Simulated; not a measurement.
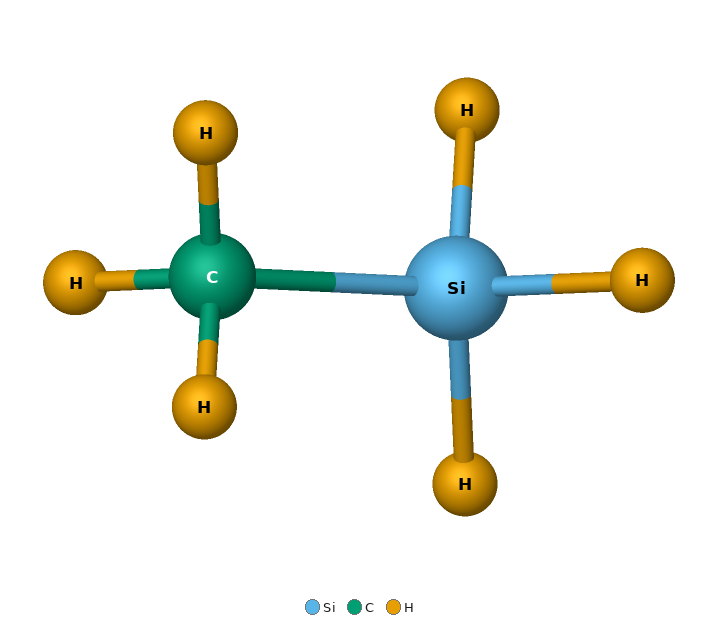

Harmonic vibrations computed with RKS PBE0-D4/def2-TZVP at a stationary point of the same level.

Q: Minimum or transition state?

A: A minimum: no imaginary frequency, and the lowest mode lies at 199 cm⁻¹.

Q: How many vibrational modes are there, and where do they lie?

A: 18 modes: 199, 514, 515, 707, 880, 880, 936, 952, 952, 1278, 1452, 1452, 2219, 2220, 2220, 3054, 3140, 3140 cm⁻¹.

The PBE0-D4/def2-TZVP vibrational analysis behind this (8 atoms in its input) took 12 s of wall time on 8 threads of Arm Neoverse V2. The host was shared with other jobs. The program was a development build.
